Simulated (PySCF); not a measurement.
The calculation's input:

```
{"job": {"kind": "uv", "xc": "B3LYP", "basis": "def2-SVPD", "nstates": 8, "ntriplets": 3}, "charge": 0, "multiplicity": 1}
C      2.681849     0.003010     0.025028
O      1.294777    -0.171117     0.188973
C      0.539678     0.647966    -0.660663
P     -1.256427     0.324593    -0.347781
C     -1.416611     0.585723     1.459713
C     -1.394478    -1.490939    -0.560132
S     -2.407731     1.406714    -1.472839
H      2.978401     1.035075     0.246057
H      3.166358    -0.673777     0.726057
H      2.992184    -0.242102    -0.997621
H      0.734972     1.718430    -0.482262
H      0.748886     0.444774    -1.724185
H     -0.651912     0.023479     1.989790
H     -2.410769     0.263879     1.768116
H     -1.312423     1.650891     1.663180
H     -0.630865    -1.996271     0.025808
H     -2.389148    -1.800520    -0.241112
H     -1.275498    -1.723491    -1.617783
```

Launched as:

```sh
OMP_NUM_THREADS=1 python probes_run.py task.json out
```

Geometry: GFN2-xTB.

Computed with PySCF, B3LYP/def2-SVPD, SCF density, gas phase.

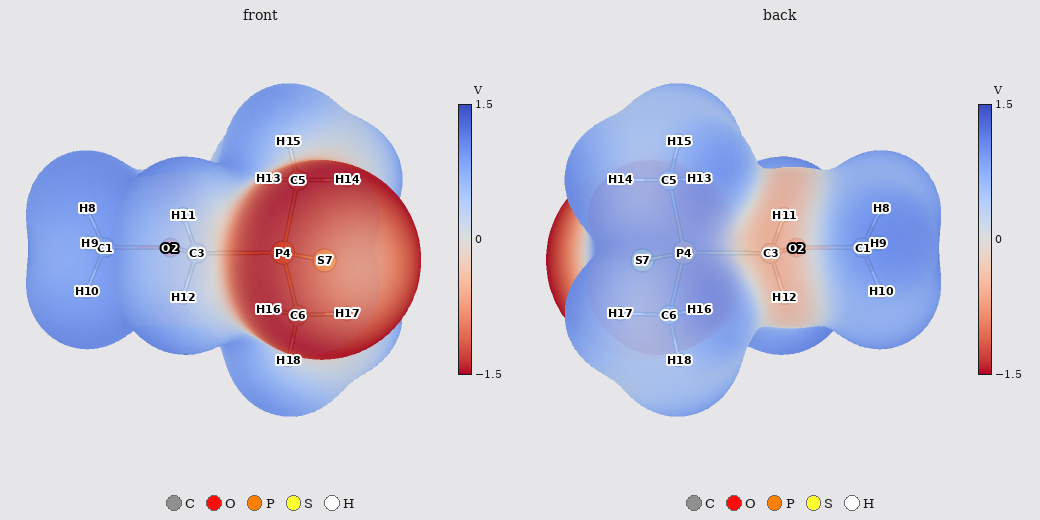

C4H11OPS (SMILES COCP(C)(C)=S). The molecular electrostatic potential painted on the density surface at 0.002 e/bohr³, seen from the front and from behind; red is negative and blue positive.

Describe the electrostatic potential map.

The most negative region (about −1.5 V) lies over S7, the most positive (about +1.0 V) over the C and H atoms.

The TDDFT B3LYP/def2-SVPD run behind this (18 atoms in its input) took 63 s (wall time) on one thread of Arm Neoverse V1, with a peak memory of 0.94 GiB. The host was shared with other jobs.
